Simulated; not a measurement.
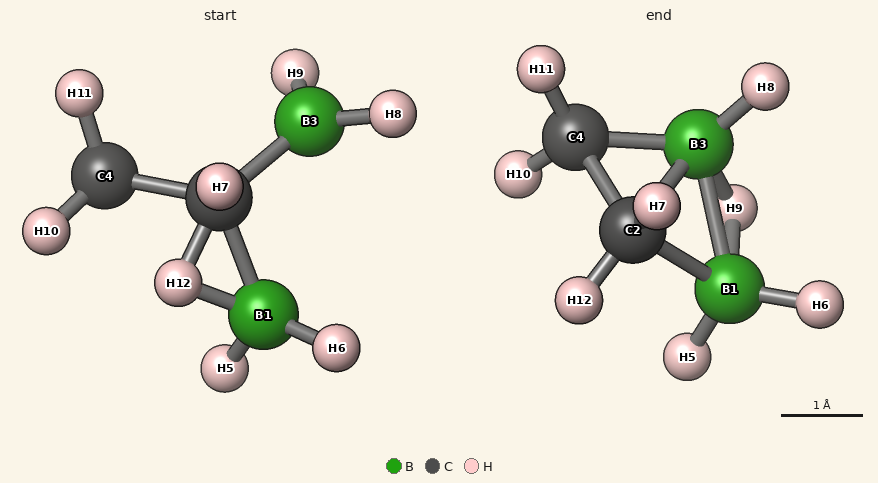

The structure of C2H8B2 before (left) and after (right) a relaxation, at one scale.

The picture is a ball-and-stick view, seen face on.

The run was meant to prepare an end point of a later path (hydrogen shift) calculation, from a guessed geometry; whether the relaxed structure still is that end point isn't judged here.

Theory: RKS BLYP/6-31G*.

Input
```yaml
crystal:
  periodic: [false, false, false]
  atoms:
    - { symbol: B, position_ang: [-1.12399, 1.01121, -0.21333] }
    - { symbol: C, position_ang: [0.22495, 0.28808, 0.13767] }
    - { symbol: B, position_ang: [-0.12367, -0.55175, 1.41811] }
    - { symbol: C, position_ang: [0.85299, -0.51043, -1.01187] }
    - { symbol: H, position_ang: [-1.74997, 0.67352, -1.14053] }
    - { symbol: H, position_ang: [-1.51482, 1.88329, 0.45945] }
    - { symbol: H, position_ang: [0.92251, 1.06997, 0.46058] }
    - { symbol: H, position_ang: [-0.30603, -0.01396, 2.44077] }
    - { symbol: H, position_ang: [-0.21592, -1.71581, 1.35313] }
    - { symbol: H, position_ang: [1.07181, 0.13719, -1.85952] }
    - { symbol: H, position_ang: [1.78403, -0.97859, -0.69563] }
    - { symbol: H, position_ang: [-0.12447, 0.87883, -0.80691] }
basis:
  gaussian: { orbitals: "6-31G*" }
hamiltonian:
  xc: blyp
relax:
  f_tol: 0.02
  max_steps: 50
```

Command:
```bash
dft run input.yaml --threads 1 --pin off --max-ram 2048MiB --backend cpu --events-out ev --progress --plain --runs-dir out
```

**Summarise the run.**

The energy falls by 605.6 kJ/mol in 19 accepted moves (21 points after the start). Largest force component: 4.3 eV/Å at the start, 0.016 eV/Å at the end. The line search rejected the trial steps at points 16, 18 of the run, counted from 0. The largest move after the best rigid fit is that of H9, 1.67 Å. Largest moves by element: H 1.67 Å, C 0.71 Å, B 0.68 Å. Near-neighbour distances that change, for instance: B1–H9 3.273 → 1.406 Å, B3–C4 2.619 → 1.535 Å, B1–H12 1.170 → 2.145 Å, B1–B3 2.471 → 1.828 Å. New bonds form, among them: B1–H9 (3.27 → 1.41 Å), B3–C4 (2.62 → 1.53 Å). Bonds break, among them: B1–H12 (1.17 → 2.15 Å). Bond angles that change, for instance: B3–C2–C4 115.1° → 54.5°, B1–C2–H12 47.9° → 95.7°, B1–C2–B3 103.8° → 63.5°.

The BLYP/6-31G* relaxation behind this (12 atoms in its input) needed 2 min (wall time) on one thread of Intel Xeon at 2.5 GHz (Skylake/Cascade Lake), with a peak memory of 0.16 GiB. The host was shared, and the program was a development build.
